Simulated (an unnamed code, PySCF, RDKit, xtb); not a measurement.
# Isomers of C5H5FOS, a sample narrowed down

A sample of isomers of C5H5FOS is drawn. Aim: find which of them has the lowest free energy at 298.15 K, then its properties. The sample is small against all isomers, and the most stable one of this formula need not be in it.

Plan: many cheap relaxations first (GFN2-xTB), then density-functional screening, relaxation at B3LYP-D3(BJ)/def2-SVP, vibrations (at GFN2-xTB) and a final energy. The numbers are computed, not measured.

## Step 1: Possible bonding patterns

Isomers were taken from a list of plausible structures; this is a sample, not all of them. That gives 14 candidates.

```tsv
label	SMILES	spin
c025	CSc1occc1F	singlet
c126	O=[S@@]1C=CCC=C1F	singlet
c266	CC1=C[C@H](F)OC1=S	singlet
c269	O=C[C@@H]1C=C(F)SC1	singlet
c482	C#C[C@@]1(F)CC[S@@]1=O	singlet
c504	FCOc1cccs1	singlet
c528	C[C@H](C=O)C(F)=C=S	singlet
c595	O=CCCC(F)=C=S	singlet
c663	O=C1CS/C(=C/F)C1	singlet
c762	CCC(=O)C(F)=C=S	singlet
c766	C=C(OC)C(F)=C=S	singlet
c803	CSc1ccc(F)o1	singlet
c898	Oc1cc(CF)cs1	singlet
c928	Fc1ccc(CS)o1	singlet
```

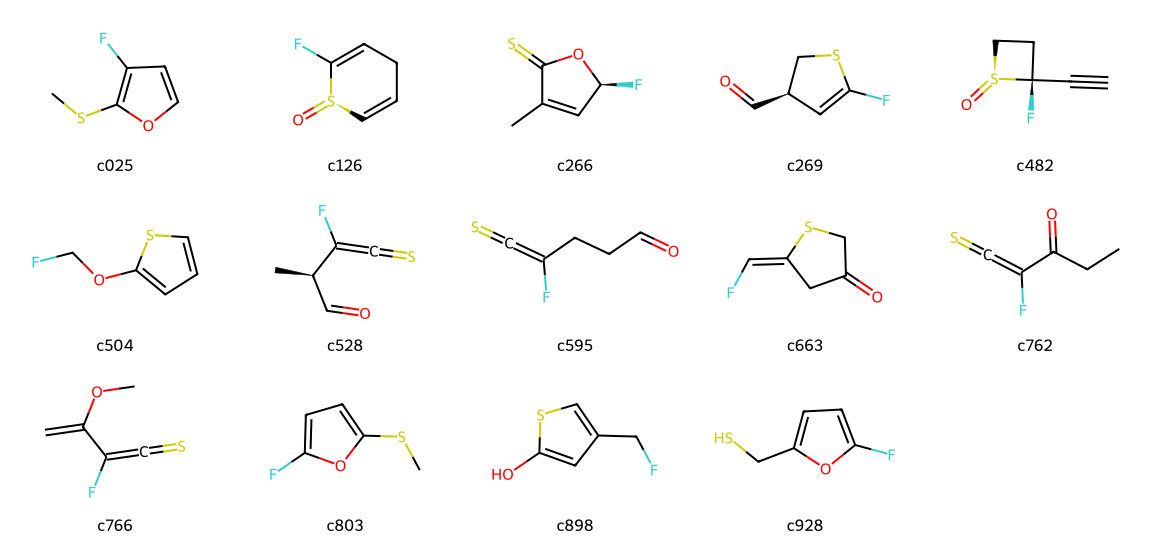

Structural formulas of the candidates.

Candidates are built by distance geometry, with a force field where one applies, in up to four conformers (letters a to d).

## Step 2: First filter: tight binding

All 29 starts are relaxed the same way. One of them, c025b (taken from a list of plausible isomers, embedded by distance geometry and MMFF94), in full:

start.xyz reads:

```xyz
13
c025b
C      1.848747    -1.294513    -0.815287
C     -0.492608    -0.986753     0.650974
C     -2.038280    -1.036106     2.198289
C     -0.945972    -1.657120     2.765168
C      0.050643    -1.636609     1.754997
F      1.281454    -2.079043     1.874647
O     -1.784161    -0.647375     0.958427
S      0.158425    -0.625601    -0.891984
H      1.898350    -2.361622    -0.590314
H      2.392398    -1.099158    -1.763636
H      2.406632    -0.753031    -0.018420
H     -3.035228    -0.837480     2.600547
H     -0.868716    -2.037713     3.754005
```

The run is started by

```console
$ xtb start.xyz --gfn 2 --opt
```

Output (excerpt; [...] marks lines left out):

```text
* xtb version 6.7.1
[...]
          :  # basis functions                  43          :
[...]
          :  # electrons                        44          :
[...]
          :  Hamiltonian                  GFN2-xTB          :
[...]
          :  net charge                          0          :
          :  unpaired electrons                  0          :
[...]
   *** convergence criteria satisfied after 12 iterations ***
[...]
   *** GEOMETRY OPTIMIZATION CONVERGED AFTER 6 ITERATIONS ***
[...]
   *** convergence criteria satisfied after 3 iterations ***
[...]
         ::                     SUMMARY                     ::
         :::::::::::::::::::::::::::::::::::::::::::::::::::::
         :: total energy             -25.273507758069 Eh    ::
         :: gradient norm              0.000538718623 Eh/a0 ::
         :: HOMO-LUMO gap              3.686795046843 eV    ::
         ::.................................................::
         :: SCC energy               -25.526842597333 Eh    ::
         :: -> isotropic ES            0.019800440605 Eh    ::
         :: -> anisotropic ES          0.000563975190 Eh    ::
         :: -> anisotropic XC          0.003772351806 Eh    ::
         :: -> dispersion             -0.010008589717 Eh    ::
         :: repulsion energy           0.253334839264 Eh    ::
         :: add. restraining           0.000000000000 Eh    ::
         :: total charge               0.000000000000 e     ::
         :::::::::::::::::::::::::::::::::::::::::::::::::::::
[...]
        22        2.0000           -0.3687001             -10.0328 (HOMO)
        23                         -0.2332129              -6.3460 (LUMO)
[...]
          | TOTAL ENERGY              -25.273507758069 Eh   |
          | GRADIENT NORM               0.000538718623 Eh/α |
          | HOMO-LUMO GAP               3.686795046843 eV   |
           -------------------------------------------------
[...]
```

## Step 3: Distinct minima at GFN2-xTB

29 of the 29 relaxations converged; 1 ended on a minimum already found. 28 distinct structures remain, the lowest 22 here:

```tsv
label	start	SMILES after	spin	energy (kcal/mol)
c928a	drawn	Fc1ccc(CS)o1	singlet	0.0
c266a	drawn	CC1=C[C@H](F)OC1=S	singlet	1.8
c898a	drawn	Oc1cc(CF)cs1	singlet	1.9
c504c	drawn	FCOc1cccs1	singlet	3.5
c803a	drawn	CSc1ccc(F)o1	singlet	3.7
c504a	drawn	FCOc1cccs1	singlet	3.8
c803b	drawn	CSc1ccc(F)o1	singlet	4.3
c025b	drawn	CSc1occc1F	singlet	5.7
c025a	drawn	CSc1occc1F	singlet	5.8
c504b	drawn	FCOc1cccs1	singlet	6.4
c663a	drawn	O=C1CS/C(=C/F)C1	singlet	10.4
c269c	drawn	O=C[C@@H]1C=C(F)SC1	singlet	20.6
c269a	drawn	O=C[C@@H]1C=C(F)SC1	singlet	22.5
c269b	drawn	O=C[C@@H]1C=C(F)SC1	singlet	22.7
c762a	drawn	CCC(=O)C(F)=C=S	singlet	34.1
c762b	drawn	CCC(=O)C(F)=C=S	singlet	34.7
c762d	drawn	CCC(=O)C(F)=C=S	singlet	37.2
c762c	drawn	CCC(=O)C(F)=C=S	singlet	37.5
c126a	drawn	O=[S@@]1C=CCC=C1F	singlet	41.0
c595b	drawn	O=CCCC(F)=C=S	singlet	45.8
c528b	drawn	C[C@H](C=O)C(F)=C=S	singlet	45.9
c595a	drawn	O=CCCC(F)=C=S	singlet	46.0
```

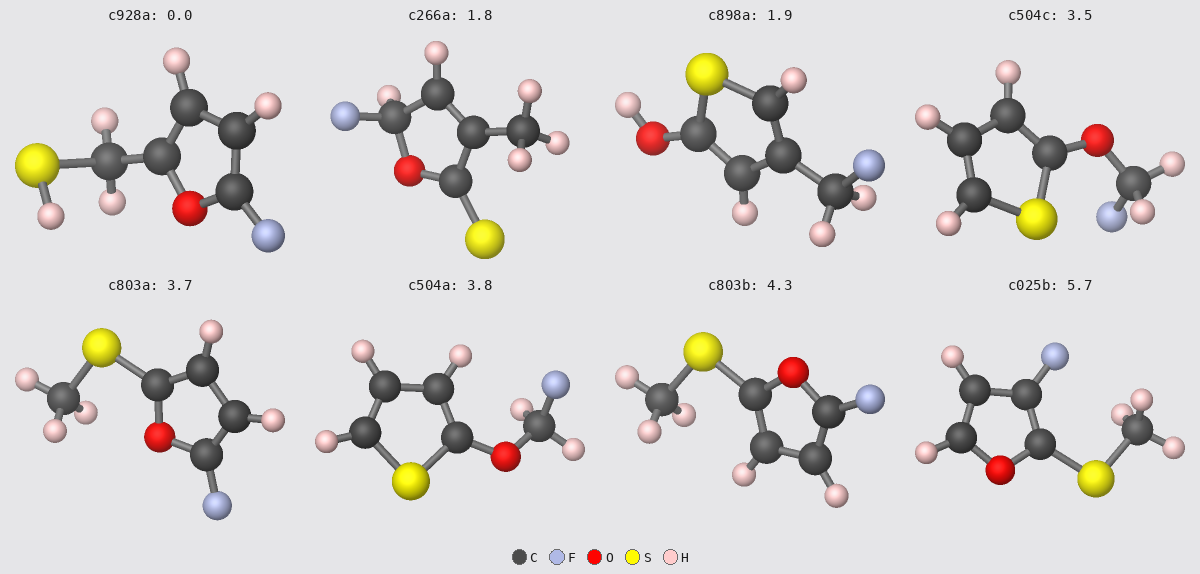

The 8 lowest minima that did not fall apart, with their GFN2-xTB energies in kcal/mol.

## Step 4: Second filter: single points

A choice of the minima (the low ones first, few conformers of a pattern, up to a cap) and the lowest that fell apart get a single point at r2SCAN-D4/def2-SVP on the tight-binding geometry, and one at HF/STO-3G for comparison. The lowest singlets are also tried as triplets at the same geometry (label ending in t). Within 30 kcal/mol but not screened, among others: c504b, c269b. The first, c928a:

input.yaml reads:

```yaml
crystal:
  periodic: [false, false, false]
  atoms:
    - {symbol: C, position_ang: [-2.060484, 1.589328, 2.663605]}
    - {symbol: C, position_ang: [-0.740669, 1.497566, 2.957559]}
    - {symbol: C, position_ang: [-0.272891, 0.419797, 2.160820]}
    - {symbol: C, position_ang: [-1.345058, -0.050128, 1.461868]}
    - {symbol: C, position_ang: [-1.475283, -1.119741, 0.452699]}
    - {symbol: F, position_ang: [-2.995905, 2.412888, 3.115461]}
    - {symbol: O, position_ang: [-2.453577, 0.678780, 1.768315]}
    - {symbol: S, position_ang: [-1.087337, -0.503814, -1.245095]}
    - {symbol: H, position_ang: [-0.181577, 2.104402, 3.637048]}
    - {symbol: H, position_ang: [0.729193, 0.046760, 2.117361]}
    - {symbol: H, position_ang: [-0.753387, -1.914355, 0.628877]}
    - {symbol: H, position_ang: [-2.487078, -1.521342, 0.433740]}
    - {symbol: H, position_ang: [-2.052725, 0.411538, -1.280390]}
basis:
  gaussian:
    orbitals: def2-SVP
total_charge: 0
hamiltonian:
  xc: {name: r2SCAN}
  dispersion: d4
scf:
  lower_state_search: off
```

The run is started by

```console
$ dft run input.yaml --threads 4 --pin off --max-ram 7830MiB --events-out events.jsonl --progress --plain --runs-dir runs
```

Output (excerpt; [...] marks lines left out):

```text
Warning: RAYON_NUM_THREADS=4 ignored (pool sized by the plan → 4); use --threads N
Functional definition: r2SCAN
  name "r2SCAN"
[...]
1576 factors; their error is unknown
[...]
mean field -20847.87579644 eV, -766.1453043215 hartree, gradient 3.4e-6 eV, S^2 0.000000; 0 other end points of the search recorded, 0 dependent functions left out
reference -20847.87580556 eV, -766.1453046565 hartree; 34, 34 occupied and 107, 107 virtual orbitals, 1576 factors
Total energy: -20847.96777038 eV, -766.1486843015 hartree
Checks for a lower state left out: stability, starts, cluster_reference, orbital_swaps, neighbouring_geometries, increment
```

It took 2.1 s on 4 threads of Arm Neoverse V1, shared host; peak memory 0.19 GiB.

Relative energies in kcal/mol, each column from its lowest structure that stays in one piece:

```tsv
label	SMILES	spin	GFN2-xTB	HF/STO-3G	r2SCAN-D4/def2-SVP
c266a	CC1=C[C@H](F)OC1=S	singlet	1.8	10.8	0.0
c898a	Oc1cc(CF)cs1	singlet	1.9	14.3	5.7
c504a	FCOc1cccs1	singlet	3.8	8.2	8.2
c928a	Fc1ccc(CS)o1	singlet	0.0	6.4	9.2
c504c	FCOc1cccs1	singlet	3.5	10.8	9.4
c663a	O=C1CS/C(=C/F)C1	singlet	10.4	7.7	9.7
c803b	CSc1ccc(F)o1	singlet	4.3	0.4	13.6
c803a	CSc1ccc(F)o1	singlet	3.7	0.0	13.8
c269c	O=C[C@@H]1C=C(F)SC1	singlet	20.6	12.5	17.0
c025a	CSc1occc1F	singlet	5.8	4.2	17.5
c025b	CSc1occc1F	singlet	5.7	4.6	17.5
c269a	O=C[C@@H]1C=C(F)SC1	singlet	22.5	14.3	19.0
c266at	CC1=C[C@H](F)OC1=S	triplet	–	–	56.3
c898at	Oc1cc(CF)cs1	triplet	–	–	89.8
c504at	FCOc1cccs1	triplet	–	–	92.9
```

Measured from c266a, GFN2-xTB misplaces c025b by 14 kcal/mol against r2SCAN-D4/def2-SVP, so minima dropped on its energies alone could hide the lowest isomer.

## Step 5: Third filter: density-functional geometries

6 candidates are relaxed at B3LYP-D3(BJ)/def2-SVP (chosen among the lowest in one piece, one conformer a pattern). The first, c266a:

input.yaml reads:

```yaml
crystal:
  periodic: [false, false, false]
  atoms:
    - {symbol: C, position_ang: [-0.786676, -1.319641, 2.305861]}
    - {symbol: C, position_ang: [-1.201255, -0.058796, 1.653621]}
    - {symbol: C, position_ang: [-2.201305, 0.197258, 0.802647]}
    - {symbol: C, position_ang: [-2.158437, 1.652246, 0.438038]}
    - {symbol: C, position_ang: [-0.499580, 1.206490, 1.883021]}
    - {symbol: F, position_ang: [-1.918519, 1.831623, -0.899329]}
    - {symbol: O, position_ang: [-1.095548, 2.188818, 1.169027]}
    - {symbol: S, position_ang: [0.766027, 1.473105, 2.855129]}
    - {symbol: H, position_ang: [-0.800080, -1.194897, 3.387280]}
    - {symbol: H, position_ang: [-1.442364, -2.136927, 2.021961]}
    - {symbol: H, position_ang: [0.237088, -1.557157, 2.021582]}
    - {symbol: H, position_ang: [-2.923260, -0.471991, 0.378932]}
    - {symbol: H, position_ang: [-3.081492, 2.212072, 0.655606]}
basis:
  gaussian: {orbitals: def2-SVP}
magnetization: {spin_polarized: false, initial_magnetization: 0}
hamiltonian: {xc: {name: B3LYP}, dispersion: d3bj}
scf: {lower_state_search: off}
relax: {f_tol: 0.006}
```

The run is started by

```console
$ dft run input.yaml --threads 4 --pin off --max-ram 7830MiB --events-out events.jsonl --progress --plain --runs-dir runs
```

Output (excerpt; [...] marks lines left out):

```text
Warning: RAYON_NUM_THREADS=4 ignored (pool sized by the plan → 4); use --threads N
[...]
Functional definition: B3LYP
  name "B3LYP"
[...]
1567 factors; integrals over basis functions are off by at most 3.1e-4 eV
[...]
mean field -20854.54689275 eV, -766.3904625889 hartree, gradient 7.0e-6 eV, S^2 0.000000; 0 other end points of the search recorded, 0 dependent functions left out
[...]
Atom 9 at    -1.460895    -2.152631     2.022051 Å, force     0.000090    -0.000387     0.000336 eV/Å
Atom 10 at     0.239470    -1.582367     2.025790 Å, force    -0.000095     0.000286    -0.000378 eV/Å
Atom 11 at    -2.918833    -0.499762     0.372847 Å, force    -0.000113    -0.000084    -0.000199 eV/Å
Atom 12 at    -3.079608     2.218133     0.680324 Å, force    -0.001135    -0.000102    -0.000116 eV/Å
Dipole moment:    -0.583406    -0.550067    -0.003064 e Å
Checks for a lower state left out: stability, starts, cluster_reference, orbital_swaps, neighbouring_geometries, increment
```

It took 20 s on 4 threads of Arm Neoverse V1, shared host; peak memory 0.38 GiB.

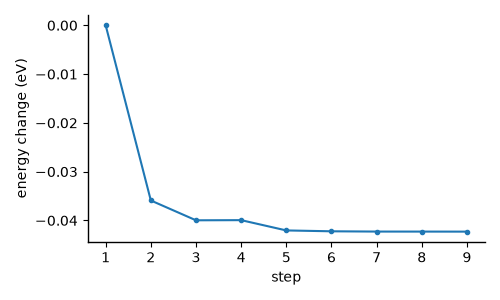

Energy along the run, all evaluated steps.

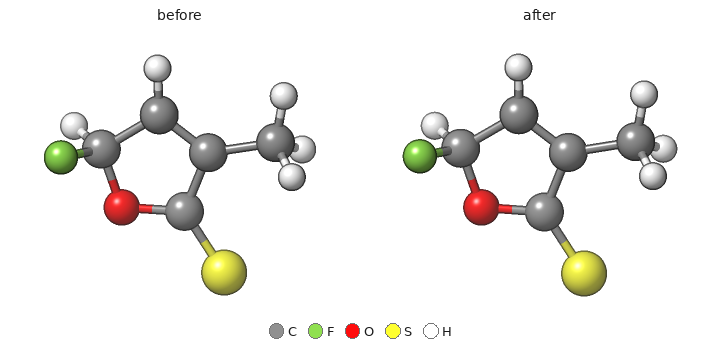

Before and after, at one scale.

After the run. Bond lengths: C1–C2 1.489 Å, C2–C3 1.344 Å, C3–C4 1.499 Å, C2–C5 1.484 Å, C4–F6 1.366 Å, C4–O7 1.415 Å, C5–O7 1.358 Å, C5–S8 1.627 Å, C1–H9 1.101 Å, C1–H10 1.098 Å, C1–H11 1.101 Å, C3–H12 1.090 Å, C4–H13 1.104 Å. Some angles: C1–C2–C3 130.2°, C1–C2–C5 122.5°, C3–C2–C5 107.3°, C2–C3–C4 109.1°, C3–C4–F6 112.2°, C3–C4–O7 104.9°, F6–C4–O7 109.2°, C2–C5–O7 108.3°, C2–C5–S8 128.1°, O7–C5–S8 123.6°.

## Step 6: After refinement

```tsv
label	spin	r2SCAN-D4/def2-SVP (kcal/mol)	B3LYP-D3(BJ)/def2-SVP, relaxed (kcal/mol)	time
c266a	singlet	0.0	0.0	20 s
c898a	singlet	5.7	5.9	14 s
c504a	singlet	8.2	7.1	24 s
c928a	singlet	9.2	7.4	30 s
c663a	singlet	9.7	7.5	56 s
c803b	singlet	13.6	12.7	22 s
```

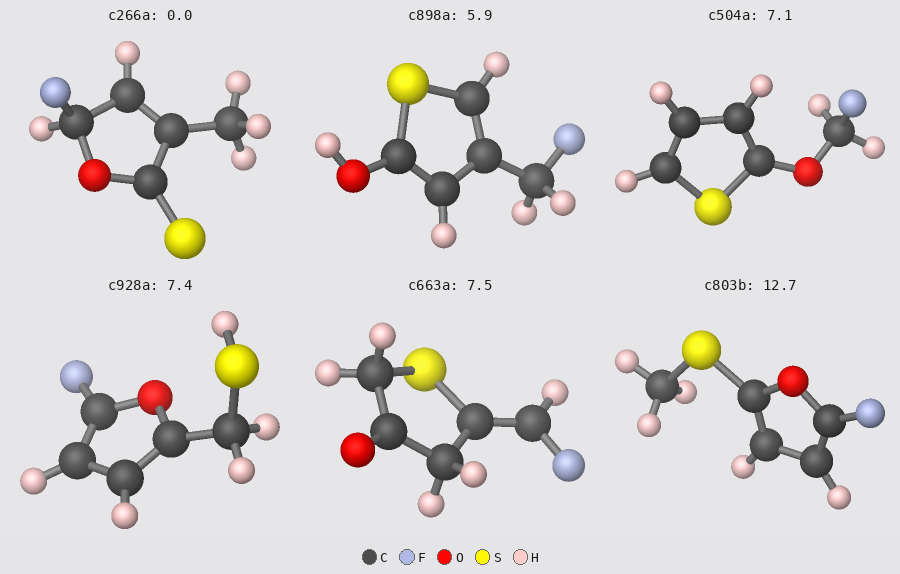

The relaxed structures, with energies at B3LYP-D3(BJ)/def2-SVP in kcal/mol.

## Step 7: Vibrations and thermal terms

The lowest few in one piece go on as finalists (c803b drops out). In this search the thermal terms come from GFN2-xTB at its own nearest minimum. The first, c266a:

start.xyz reads:

```xyz
13
c266a
C     -0.794616    -1.326617     2.305473
C     -1.200619    -0.050566     1.655034
C     -2.194582     0.201979     0.786732
C     -2.166763     1.654770     0.417687
C     -0.487514     1.228990     1.894422
F     -1.939986     1.843761    -0.915827
O     -1.086976     2.196838     1.154956
S      0.782811     1.501668     2.873164
H     -0.797289    -1.211993     3.400724
H     -1.460895    -2.152631     2.022051
H      0.239470    -1.582367     2.025790
H     -2.918833    -0.499762     0.372847
H     -3.079608     2.218133     0.680324
```

The run is started by

```console
$ xtb start.xyz --gfn 2 --ohess tight
```

Output (excerpt; [...] marks lines left out):

```text
[...]
         ::                     SUMMARY                     ::
         :::::::::::::::::::::::::::::::::::::::::::::::::::::
         :: total energy             -25.279751496159 Eh    ::
         :: gradient norm              0.000167866988 Eh/a0 ::
         :: HOMO-LUMO gap              1.397496453990 eV    ::
         ::.................................................::
         :: SCC energy               -25.525395924609 Eh    ::
         :: -> isotropic ES            0.035023895224 Eh    ::
         :: -> anisotropic ES         -0.001271934342 Eh    ::
         :: -> anisotropic XC          0.001174375459 Eh    ::
         :: -> dispersion             -0.010025580341 Eh    ::
         :: repulsion energy           0.245644428450 Eh    ::
         :: add. restraining           0.000000000000 Eh    ::
         :: total charge               0.000000000000 e     ::
         :::::::::::::::::::::::::::::::::::::::::::::::::::::
[...]
          | TOTAL ENERGY              -25.279751496160 Eh   |
          | TOTAL ENTHALPY            -25.182252785006 Eh   |
          | TOTAL FREE ENERGY         -25.224213903424 Eh   |
          | GRADIENT NORM               0.000168073465 Eh/α |
[...]
```

## Step 8: Zero-point energy and free-energy terms

As xtb prints them, at 298.15 K, with its own treatment of low modes:

```tsv
label	SMILES	spin	lowest mode (cm⁻¹)	zero-point (kcal/mol)	G − E (kcal/mol)
c266a	CC1=C[C@H](F)OC1=S	singlet	65	55.7	34.9
c898a	Oc1cc(CF)cs1	singlet	42	55.3	34.7
c504a	FCOc1cccs1	singlet	48	55.7	35.2
c928a	Fc1ccc(CS)o1	singlet	40	54.3	33.6
c663a	O=C1CS/C(=C/F)C1	singlet	29	54.8	33.8
```

## Step 9: Last filter: a higher level

Each finalist gets a single point at CCSD(T)/def2-SVP + MP2/def2-TZVPP - MP2/def2-SVP.

c266a, CCSD(T)/def2-SVP:

input.yaml reads:

```yaml
crystal:
  periodic: [false, false, false]
  atoms:
    - symbol: C
      position_ang: [-0.794616, -1.326617, 2.305473]
    - symbol: C
      position_ang: [-1.200619, -0.050566, 1.655034]
    - symbol: C
      position_ang: [-2.194582, 0.201979, 0.786732]
    - symbol: C
      position_ang: [-2.166763, 1.654770, 0.417687]
    - symbol: C
      position_ang: [-0.487514, 1.228990, 1.894422]
    - symbol: F
      position_ang: [-1.939986, 1.843761, -0.915827]
    - symbol: O
      position_ang: [-1.086976, 2.196838, 1.154956]
    - symbol: S
      position_ang: [0.782811, 1.501668, 2.873164]
    - symbol: H
      position_ang: [-0.797289, -1.211993, 3.400724]
    - symbol: H
      position_ang: [-1.460895, -2.152631, 2.022051]
    - symbol: H
      position_ang: [0.239470, -1.582367, 2.025790]
    - symbol: H
      position_ang: [-2.918833, -0.499762, 0.372847]
    - symbol: H
      position_ang: [-3.079608, 2.218133, 0.680324]
basis:
  gaussian:
    orbitals: def2-SVP
total_charge: 0
correlation:
  method: ccsd_t
  frozen_orbitals: {H: 0, O: 1, C: 1, S: 5, F: 1}
```

The run is started by

```console
$ dft run input.yaml --threads 4 --pin off --max-ram 7830MiB --events-out events.jsonl --progress --plain --runs-dir runs
```

Output (excerpt; [...] marks lines left out):

```text
Warning: RAYON_NUM_THREADS=4 ignored (pool sized by the plan → 4); use --threads N
Functional definition: HF
  name "HF"
[...]
1407 factors; integrals over basis functions are off by at most 1.3e-3 eV
[...]
mean field -20779.92708167 eV, -763.6482351108 hartree, gradient 9.2e-6 eV, S^2 0.000000; 0 other end points of the search recorded, 0 dependent functions left out; unrestricted orbitals would lower it
[...]
12 core orbitals not correlated: weight in the atoms' cores, before any rotation towards them, 1.000 or more for the frozen orbitals, at most 0.000 for the correlated occupied ones
reference -20779.92708167 eV, -763.6482351108 hartree; 22, 22 occupied and 107, 107 virtual orbitals, 1407 factors
second order -31.18769355 eV of doubles, -0.00000000 eV of singles
cycle   1  -31.48166523 eV  change   -2.9e-1 eV  update   1.4e-1
[...]
cycle  10  -32.54799803 eV  change   -3.7e-5 eV  update   3.7e-5
perturbative correction -1.18322981 eV, -0.0434828935 hartree
Total energy: -20813.65830950 eV, -764.8878348700 hartree
```

Run time: 32 s. Hardware: 4 threads of Arm Neoverse V1, shared host; peak memory 1.2 GiB.

## Step 10: c266a at MP2/def2-TZVPP

input.yaml reads:

```yaml
basis:
  gaussian:
    orbitals: def2-TZVPP
crystal:
  periodic: [false, false, false]
  atoms:
    - {symbol: C, position_ang: [-0.794616, -1.326617, 2.305473]}
    - {symbol: C, position_ang: [-1.200619, -0.050566, 1.655034]}
    - {symbol: C, position_ang: [-2.194582, 0.201979, 0.786732]}
    - {symbol: C, position_ang: [-2.166763, 1.654770, 0.417687]}
    - {symbol: C, position_ang: [-0.487514, 1.228990, 1.894422]}
    - {symbol: F, position_ang: [-1.939986, 1.843761, -0.915827]}
    - {symbol: O, position_ang: [-1.086976, 2.196838, 1.154956]}
    - {symbol: S, position_ang: [0.782811, 1.501668, 2.873164]}
    - {symbol: H, position_ang: [-0.797289, -1.211993, 3.400724]}
    - {symbol: H, position_ang: [-1.460895, -2.152631, 2.022051]}
    - {symbol: H, position_ang: [0.239470, -1.582367, 2.025790]}
    - {symbol: H, position_ang: [-2.918833, -0.499762, 0.372847]}
    - {symbol: H, position_ang: [-3.079608, 2.218133, 0.680324]}
correlation:
  method: mp2
  frozen_orbitals: {H: 0, O: 1, C: 1, S: 5, F: 1}
```

The run is started by

```console
$ dft run input.yaml --threads 4 --pin off --max-ram 7830MiB --events-out events.jsonl --progress --plain --runs-dir runs
```

Output (excerpt; [...] marks lines left out):

```text
Warning: RAYON_NUM_THREADS=4 ignored (pool sized by the plan → 4); use --threads N
Functional definition: HF
  name "HF"
[...]
2023 factors; integrals over basis functions are off by at most 1.0e-3 eV
[...]
mean field -20795.40394910 eV, -764.2169994983 hartree, gradient 2.4e-6 eV, S^2 0.000000; 0 other end points of the search recorded, 0 dependent functions left out; unrestricted orbitals would lower it
12 core orbitals not correlated: weight in the atoms' cores, before any rotation towards them, 1.000 or more for the frozen orbitals, at most 0.000 for the correlated occupied ones
reference -20795.40394910 eV, -764.2169994983 hartree; 22, 22 occupied and 295, 295 virtual orbitals, 2023 factors
second order -39.27267790 eV of doubles, -0.00000000 eV of singles
Total energy: -20834.67662700 eV, -765.6602437912 hartree
```

It took 11 s on 4 threads of Arm Neoverse V1, shared host; peak memory 1.2 GiB.

(Continued in part 2 of 2.)
